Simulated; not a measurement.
# States across Ti/MgO/TiB₂

The density of states of Ti/MgO/TiB₂, layer by layer along the current (PBE). Dotted lines bound the barrier, the dashed one is the Fermi level; the scale's end colour stands for higher values too. The parts are Ti hcp (0001), MgO rock salt (111) and TiB2 AlB2 (0001). To fit on one net, parts of the stack are strained in the plane by up to 3.3 %. The barrier's end planes leave it with Mg₄O₃ in the cell rather than whole units of MgO. The stack stands between vacuum, so its outermost layers are free surfaces.

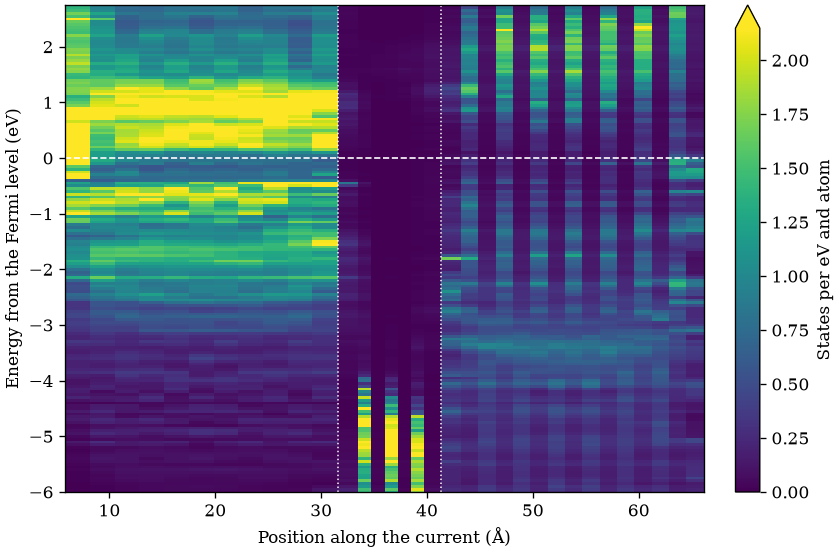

Within 0.15 eV of the Fermi level the layers inside the left electrode have 0.81 to 1.2 states per eV and atom and those inside the right one 0.20 to 0.91 (Ti) and 0.021 to 0.074 (B); the barrier's first layer has 0.013 (Mg), its last one 0.013 (Mg), and those between them 0.0013 to 0.0075 (O) and 0.00072 to 0.0012 (Mg). States of a metal reach a little way into an insulator beside it; here few of them are left in the middle. Only some of the empty bands were computed, so the map stops below the last of them and may lack states near its top.

Measured cost: 4.5 min on 4 threads of Arm Neoverse V1, shared host (SCF, transmission and DOS, PBE, Mg4Ti18B16O3, 41 atoms, k-mesh 12×12×1, cutoff 420 eV).
